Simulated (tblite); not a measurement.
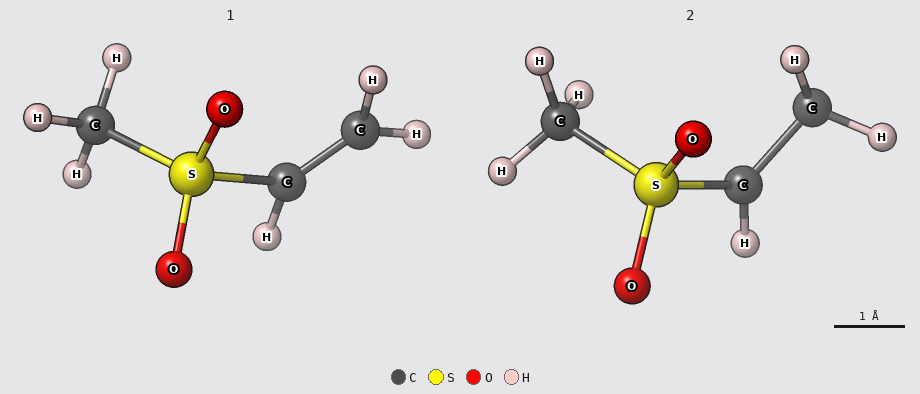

Two geometries of C3H6O2S (charge +1, multiplicity 2), drawn at one scale. One is the start of a relaxation, the other its converged end. A ball-and-stick model, seen face on.

Method: tblite, GFN2-xTB geometry optimisation, gas phase. 

**Which one is relaxed?**

Structure 1 is the relaxed one. The largest move after the best rigid fit is that of an H atom, 1.00 Å. By element the largest moves are H 1.00 Å, O 0.45 Å, C 0.39 Å, S 0.23 Å. Among the contacts that change: C–C 1.483 → 1.293 Å, C–S 1.763 → 1.907 Å, O–S 1.505 → 1.421 Å, O–S 1.483 → 1.419 Å. Bond angles that change, for instance: C–C–H 108.2° → 125.0°, C–C–H 108.8° → 121.1°, S–C–H 118.6° → 107.7°. Groups turn about C–S by about 55°, C–S by about 20°. The energy falls by 1.989 eV in 125 geometry steps. The run took 0.91 s on 1 thread of Arm Neoverse N1, with other jobs on the host.
